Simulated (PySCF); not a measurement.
Run report: C2H6AsGa, geometry relaxation

- system: C2H6AsGa
- method: PBE0-D3(BJ)/def2-SVP geometry optimisation, gas phase (PySCF 2.14.0)

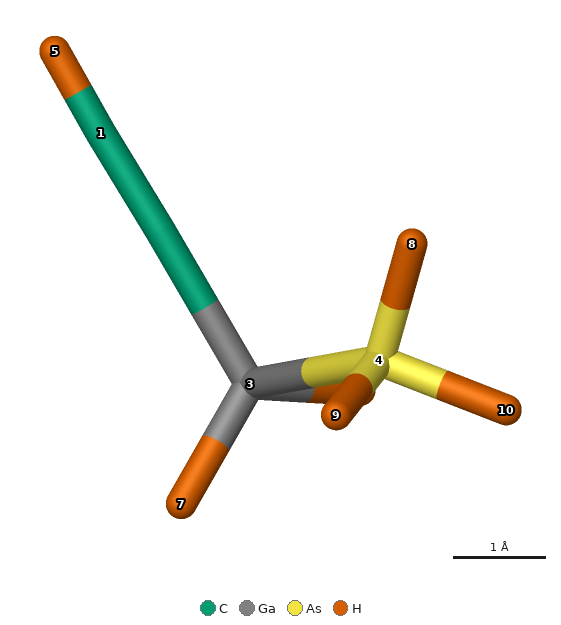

Fig. 1: The starting structure (stick view, seen at an oblique angle; atoms are numbered from 1 in the order of the input). Sticks mark near contacts. Bond lengths as drawn: As–Ga 2.74 Å, As–H 1.49 to 1.52 Å, C–C 1.24 Å, C–Ga 1.96 Å, C–H 1.03 Å and Ga–H 1.55 to 1.57 Å.

Input:
```
{"job": {"xc": "PBE0", "basis": "def2-SVP", "d3": "d3bj", "grid": 1, "shake": 0.01, "kind": "geom"}, "charge": 0, "multiplicity": 1}
C      2.639480    -1.076110    -0.572140
C      1.811660    -0.177790    -0.352770
Ga     0.571490     1.309230    -0.027170
As    -1.685760    -0.220550     0.274740
H      3.308390    -1.830380    -0.782810
H      0.085890     2.150200    -1.237570
H      0.545630     1.927770     1.411900
H     -1.923960    -1.574540    -0.306990
H     -2.181790    -0.696470     1.634530
H     -3.120610     0.167730    -0.062770
```

The first line tells a small driver script what to run in PySCF; the rest is the geometry in Å.

Launch command:
```bash
OMP_NUM_THREADS=1 python <driver script> task.json out
```

Output:
```
step   0  E = -4239.24805596  max force = 0.057762
step   1  E = -4239.25412269  max force = 0.007540
step   2  E = -4239.25500271  max force = 0.003706
step   3  E = -4239.25535409  max force = 0.001710
step   4  E = -4239.25540960  max force = 0.001007
step   5  E = -4239.25549439  max force = 0.001525
step   6  E = -4239.25554068  max force = 0.002132
step   7  E = -4239.25565095  max force = 0.002744
step   8  E = -4239.25574896  max force = 0.002019
step   9  E = -4239.25590599  max force = 0.001035
step  10  E = -4239.25597056  max force = 0.001685
step  11  E = -4239.25609732  max force = 0.001901
step  12  E = -4239.25615610  max force = 0.001251
step  13  E = -4239.25618597  max force = 0.000581
step  14  E = -4239.25619639  max force = 0.000292
optimisation converged
```

Trajectory as extended XYZ (Å, eV, eV/Å), 15 frames, from step=0 to step=14:
```
10
Properties=species:S:1:pos:R:3:forces:R:3 step=0 energy=-115355.81529
C     2.6395   -1.0761   -0.5721   -2.8144   2.9702   0.7213
C     1.8117   -0.1778   -0.3528    1.0465  -1.1395  -0.2786
Ga    0.5715    1.3092   -0.0272    0.3394  -0.3255   0.1055
As   -1.6858   -0.2205    0.2747   -0.8370  -0.0659   0.4702
H     3.3084   -1.8304   -0.7828    1.4001  -1.5258  -0.3835
H     0.0859    2.1502   -1.2376   -0.0924   0.0291  -0.2473
H     0.5456    1.9278    1.4119   -0.0221  -0.0734   0.0714
H    -1.9240   -1.5745   -0.3070    0.3234  -0.4197  -0.3604
H    -2.1818   -0.6965    1.6345    0.4100   0.1595   0.0849
H    -3.1206    0.1677   -0.0628    0.2466   0.3910  -0.1835
10
Properties=species:S:1:pos:R:3:forces:R:3 step=1 energy=-115355.98037
C     2.4995   -1.0968   -0.5606   -0.0090   0.0676  -0.0323
C     1.7590   -0.1512   -0.3351    0.0004  -0.0494  -0.0282
Ga    0.5664    1.3489   -0.0159   -0.0184  -0.1184   0.0417
As   -1.6386   -0.2315    0.2754   -0.3877  -0.1479   0.1428
H     3.1683   -1.9133   -0.7801   -0.0686   0.0511   0.0534
H     0.0652    2.1783   -1.2441   -0.0030  -0.0218  -0.0812
H     0.5230    1.9546    1.4298    0.0084  -0.0273   0.0323
H    -1.7796   -1.6016   -0.3483    0.2015   0.0032  -0.1038
H    -2.0647   -0.6978    1.6531    0.1871   0.0615   0.0644
H    -3.0482    0.1894   -0.0953    0.0893   0.1813  -0.0892
10
Properties=species:S:1:pos:R:3:forces:R:3 step=2 energy=-115356.00432
C     2.4752   -1.1007   -0.5623    0.0402  -0.0205  -0.0266
C     1.7369   -0.1554   -0.3382   -0.0061  -0.0023   0.0034
Ga    0.5521    1.3410   -0.0118   -0.1190  -0.0301   0.0139
As   -1.6347   -0.2258    0.2825   -0.1906  -0.0777   0.0711
H     3.1395   -1.9208   -0.7709   -0.0119  -0.0083   0.0185
H     0.0536    2.1576   -1.2543    0.0120  -0.0083  -0.0210
H     0.5115    1.9435    1.4369    0.0224  -0.0076  -0.0020
H    -1.7305   -1.5892   -0.3673    0.1064   0.0507  -0.0405
H    -2.0229   -0.6935    1.6698    0.0830   0.0339   0.0029
H    -3.0303    0.2223   -0.1055    0.0635   0.0701  -0.0197
10
Properties=species:S:1:pos:R:3:forces:R:3 step=3 energy=-115356.01388
C     2.4526   -1.1156   -0.5620   -0.0169   0.0181   0.0113
C     1.7130   -0.1692   -0.3440    0.0238  -0.0213  -0.0008
Ga    0.5282    1.3299   -0.0141   -0.0880  -0.0300  -0.0145
As   -1.6325   -0.2127    0.2931    0.0590   0.0533   0.0051
H     3.1141   -1.9411   -0.7543    0.0094  -0.0196  -0.0045
H     0.0322    2.1411   -1.2632    0.0213  -0.0001   0.0039
H     0.5107    1.9346    1.4338    0.0282   0.0181  -0.0054
H    -1.6780   -1.5557   -0.3958    0.0017   0.0097  -0.0112
H    -1.9756   -0.6931    1.6840   -0.0202  -0.0159  -0.0046
H    -3.0143    0.2607   -0.0986   -0.0183  -0.0121   0.0207
10
Properties=species:S:1:pos:R:3:forces:R:3 step=4 energy=-115356.01539
C     2.4439   -1.1244   -0.5602    0.0011  -0.0126   0.0086
C     1.7055   -0.1764   -0.3463   -0.0028  -0.0004   0.0036
Ga    0.5226    1.3261   -0.0179   -0.0381  -0.0139  -0.0071
As   -1.6316   -0.2046    0.2980    0.0518   0.0512   0.0022
H     3.1042   -1.9524   -0.7474    0.0034  -0.0086  -0.0053
H     0.0324    2.1383   -1.2683    0.0107  -0.0016  -0.0005
H     0.5254    1.9396    1.4268    0.0159   0.0151  -0.0079
H    -1.6705   -1.5391   -0.4072   -0.0093   0.0076  -0.0051
H    -1.9663   -0.6991    1.6859   -0.0195  -0.0187  -0.0099
H    -3.0154    0.2707   -0.0845   -0.0131  -0.0181   0.0215
10
Properties=species:S:1:pos:R:3:forces:R:3 step=5 energy=-115356.01770
C     2.4120   -1.1572   -0.5512    0.0028  -0.0265   0.0092
C     1.6831   -0.1986   -0.3514   -0.0253   0.0035  -0.0030
Ga    0.5165    1.3218   -0.0321    0.0784   0.0341   0.0150
As   -1.6242   -0.1773    0.3119   -0.0031   0.0104  -0.0020
H     3.0639   -1.9954   -0.7246   -0.0067   0.0072  -0.0051
H     0.0348    2.1346   -1.2848   -0.0077  -0.0143  -0.0116
H     0.5766    1.9612    1.4006   -0.0147   0.0083  -0.0090
H    -1.6580   -1.4845   -0.4419   -0.0176   0.0015  -0.0003
H    -1.9368   -0.7231    1.6853    0.0014  -0.0181  -0.0044
H    -3.0177    0.2975   -0.0329   -0.0076  -0.0060   0.0113
10
Properties=species:S:1:pos:R:3:forces:R:3 step=6 energy=-115356.01896
C     2.3855   -1.1830   -0.5435    0.0050  -0.0300   0.0052
C     1.6692   -0.2131   -0.3533   -0.0302   0.0094  -0.0012
Ga    0.5224    1.3250   -0.0417    0.1096   0.0474   0.0235
As   -1.6178   -0.1588    0.3204   -0.0386  -0.0148  -0.0032
H     3.0271   -2.0307   -0.7095   -0.0096   0.0091  -0.0037
H     0.0415    2.1321   -1.2981   -0.0127  -0.0186  -0.0160
H     0.6116    1.9813    1.3819   -0.0250   0.0036  -0.0091
H    -1.6566   -1.4472   -0.4648   -0.0153   0.0016  -0.0017
H    -1.9140   -0.7420    1.6822    0.0161  -0.0113  -0.0023
H    -3.0189    0.3156    0.0052    0.0007   0.0036   0.0086
10
Properties=species:S:1:pos:R:3:forces:R:3 step=7 energy=-115356.02196
C     2.2793   -1.2793   -0.5107    0.0037  -0.0222  -0.0105
C     1.6196   -0.2637   -0.3565   -0.0097   0.0214   0.0079
Ga    0.5589    1.3429   -0.0770    0.1411   0.0583   0.0382
As   -1.5906   -0.0941    0.3497   -0.1158  -0.0772  -0.0206
H     2.8736   -2.1655   -0.6500   -0.0143   0.0068   0.0021
H     0.0710    2.1186   -1.3502   -0.0191  -0.0270  -0.0205
H     0.7369    2.0543    1.3104   -0.0426  -0.0066  -0.0034
H    -1.6648   -1.3041   -0.5495   -0.0115   0.0050  -0.0051
H    -1.8203   -0.8140    1.6585    0.0560   0.0111   0.0074
H    -3.0132    0.3838    0.1541    0.0122   0.0304   0.0045
10
Properties=species:S:1:pos:R:3:forces:R:3 step=8 energy=-115356.02462
C     2.2321   -1.3202   -0.4945   -0.0010  -0.0118  -0.0176
C     1.6040   -0.2824   -0.3555    0.0141   0.0213   0.0169
Ga    0.5863    1.3544   -0.0923    0.0872   0.0278   0.0279
As   -1.5803   -0.0690    0.3585   -0.1038  -0.0680  -0.0297
H     2.7988   -2.2258   -0.6233   -0.0119   0.0021   0.0046
H     0.0903    2.1082   -1.3756   -0.0118  -0.0200  -0.0157
H     0.7850    2.0859    1.2807   -0.0372  -0.0079   0.0016
H    -1.6853   -1.2419   -0.5858   -0.0090   0.0068  -0.0084
H    -1.7718   -0.8455    1.6409    0.0565   0.0189   0.0118
H    -3.0088    0.4151    0.2258    0.0170   0.0307   0.0086
10
Properties=species:S:1:pos:R:3:forces:R:3 step=9 energy=-115356.02890
C     2.1855   -1.3633   -0.4756   -0.0168   0.0108  -0.0203
C     1.5990   -0.2994   -0.3511    0.0455   0.0096   0.0302
Ga    0.6278    1.3679   -0.1099   -0.0532  -0.0387  -0.0057
As   -1.5736   -0.0441    0.3595   -0.0070  -0.0143  -0.0410
H     2.7131   -2.2931   -0.5942   -0.0002  -0.0077   0.0056
H     0.1204    2.0888   -1.4084    0.0170   0.0034  -0.0015
H     0.8161    2.1147    1.2541   -0.0091   0.0009   0.0083
H    -1.7344   -1.1755   -0.6268   -0.0110   0.0064  -0.0066
H    -1.7016   -0.8742    1.6157    0.0249   0.0163   0.0112
H    -3.0021    0.4571    0.3155    0.0098   0.0132   0.0197
10
Properties=species:S:1:pos:R:3:forces:R:3 step=10 energy=-115356.03065
C     2.1678   -1.3827   -0.4655   -0.0182   0.0070  -0.0169
C     1.5984   -0.3089   -0.3480    0.0433   0.0063   0.0276
Ga    0.6407    1.3678   -0.1206   -0.0867  -0.0433  -0.0092
As   -1.5712   -0.0316    0.3567    0.0367   0.0055  -0.0437
H     2.6789   -2.3224   -0.5772    0.0050  -0.0069   0.0048
H     0.1377    2.0797   -1.4260    0.0264   0.0097   0.0032
H     0.8215    2.1196    1.2413    0.0010   0.0061   0.0078
H    -1.7669   -1.1402   -0.6490   -0.0181   0.0026   0.0015
H    -1.6613   -0.8846    1.6006    0.0096   0.0087   0.0057
H    -2.9955    0.4822    0.3666    0.0010   0.0043   0.0192
10
Properties=species:S:1:pos:R:3:forces:R:3 step=11 energy=-115356.03410
C     2.1340   -1.4235   -0.4416   -0.0143  -0.0058  -0.0048
C     1.5985   -0.3310   -0.3389    0.0180  -0.0027   0.0149
Ga    0.6606    1.3610   -0.1456   -0.0978  -0.0242  -0.0051
As   -1.5669   -0.0038    0.3449    0.0822   0.0259  -0.0379
H     2.6138   -2.3814   -0.5369    0.0127  -0.0004   0.0018
H     0.1878    2.0635   -1.4670    0.0307   0.0156   0.0071
H     0.8237    2.1234    1.2134    0.0123   0.0095   0.0022
H    -1.8575   -1.0594   -0.6942   -0.0255  -0.0063   0.0148
H    -1.5698   -0.9062    1.5560   -0.0131  -0.0065  -0.0051
H    -2.9739    0.5363    0.4887   -0.0052  -0.0051   0.0121
10
Properties=species:S:1:pos:R:3:forces:R:3 step=12 energy=-115356.03570
C     2.1022   -1.4593   -0.4185   -0.0043  -0.0091   0.0057
C     1.5937   -0.3526   -0.3303   -0.0091  -0.0104  -0.0011
Ga    0.6723    1.3525   -0.1683   -0.0545   0.0056   0.0016
As   -1.5615    0.0215    0.3328    0.0643   0.0103  -0.0208
H     2.5607   -2.4291   -0.4980    0.0126   0.0045  -0.0011
H     0.2387    2.0549   -1.5023    0.0207   0.0112   0.0058
H     0.8283    2.1250    1.1869    0.0114   0.0068  -0.0004
H    -1.9457   -0.9822   -0.7270   -0.0176  -0.0102   0.0160
H    -1.4945   -0.9297    1.5033   -0.0192  -0.0100  -0.0088
H    -2.9440    0.5778    0.6001   -0.0042   0.0011   0.0031
10
Properties=species:S:1:pos:R:3:forces:R:3 step=13 energy=-115356.03651
C     2.1128   -1.4559   -0.4180    0.0056  -0.0040   0.0077
C     1.5966   -0.3529   -0.3283   -0.0210  -0.0101  -0.0049
Ga    0.6651    1.3475   -0.1681   -0.0134   0.0123   0.0014
As   -1.5650    0.0179    0.3239    0.0299  -0.0003  -0.0067
H     2.5820   -2.4205   -0.4981    0.0054   0.0036  -0.0012
H     0.2524    2.0612   -1.5023    0.0066   0.0047   0.0026
H     0.8126    2.1163    1.1910    0.0022   0.0009   0.0005
H    -1.9687   -0.9918   -0.7230   -0.0058  -0.0044   0.0070
H    -1.4958   -0.9260    1.5001   -0.0100  -0.0092  -0.0054
H    -2.9418    0.5832    0.6017    0.0007   0.0067  -0.0009
10
Properties=species:S:1:pos:R:3:forces:R:3 step=14 energy=-115356.03680
C     2.1188   -1.4526   -0.4174    0.0096   0.0044   0.0069
C     1.5944   -0.3534   -0.3280   -0.0150  -0.0089  -0.0085
Ga    0.6589    1.3453   -0.1669    0.0124   0.0111   0.0048
As   -1.5646    0.0140    0.3197   -0.0015  -0.0105   0.0044
H     2.5984   -2.4121   -0.4974   -0.0013   0.0005  -0.0007
H     0.2547    2.0677   -1.4989   -0.0004  -0.0020   0.0001
H     0.8053    2.1102    1.1947   -0.0028  -0.0011   0.0018
H    -1.9734   -1.0001   -0.7208   -0.0015   0.0012  -0.0031
H    -1.5030   -0.9264    1.4994   -0.0006  -0.0007  -0.0033
H    -2.9393    0.5865    0.5945    0.0011   0.0059  -0.0024
```

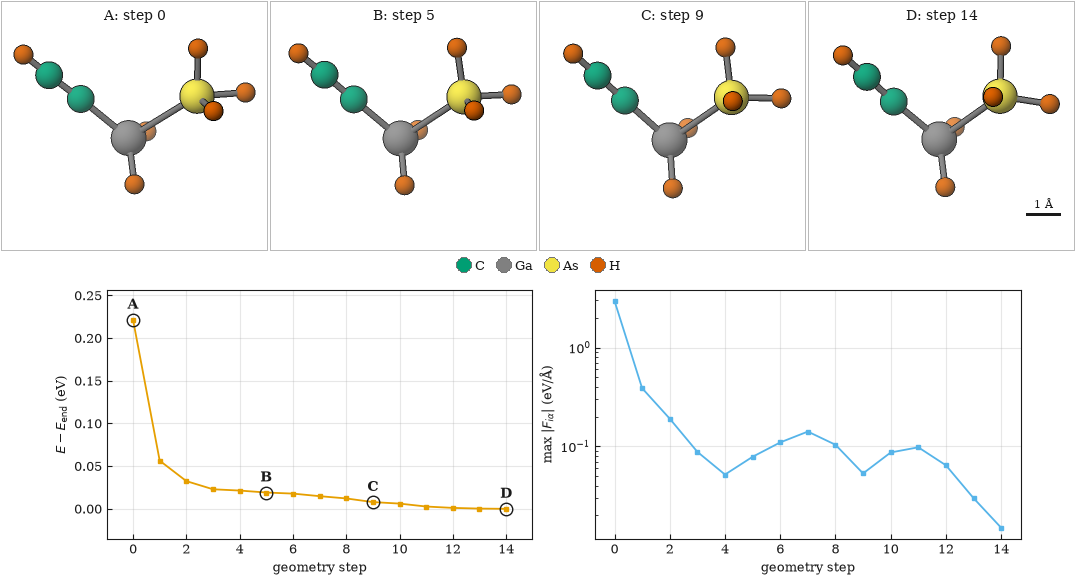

Fig. 2: Frames of the relaxation (ball-and-stick view, seen at a tilt) above the curves, on which the letters mark them (steps are counted from 0).

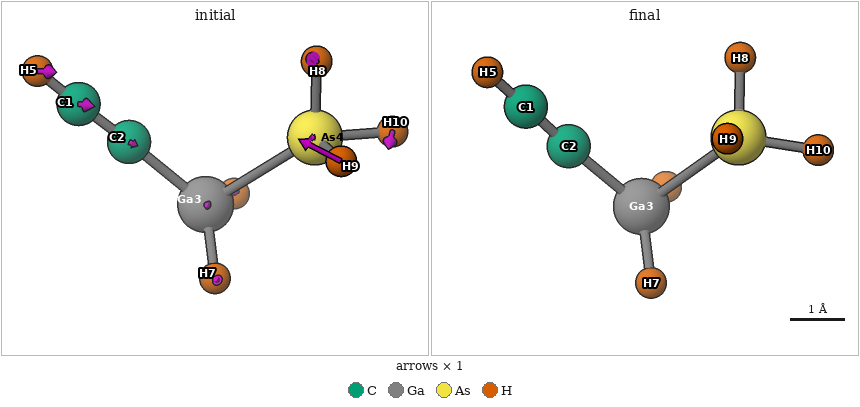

Fig. 3: Before (left) and after (right) the relaxation, at one scale (ball-and-stick view, seen at a tilt). The pink arrows give the displacements, at true length. The energy falls by 0.222 eV in 14 geometry steps. The largest force component goes from 3 to 0.015 eV/Å. H9 moves most after the best rigid fit: 0.93 Å. Largest moves by element: H 0.93 Å, C 0.39 Å, Ga 0.16 Å, As 0.13 Å. Among the contacts that change: Ga3–As4 2.743 → 2.637 Å, C1–H5 1.030 → 1.076 Å, C1–C2 1.241 → 1.221 Å, C2–Ga3 1.963 → 1.946 Å. Among the angles that change: Ga3–As4–H8 126.5° → 116.1°, H9–As4–H10 88.3° → 97.5°, H8–As4–H10 89.7° → 97.7°. (Atoms are counted from 1 in the order of the input.)

Results in brief:

| quantity | value |
| --- | --- |
| outcome | converged |
| total energy | −4239.256196 hartree |
| dipole moment | 3.81 D |
| point group | Cs |
| hardware | 1 CPU thread, shared host |
| wall time | 1.9 min |
| peak memory | 0.51 GiB |

Hardware used: one thread of Arm Neoverse V1. The machine was shared with other jobs.
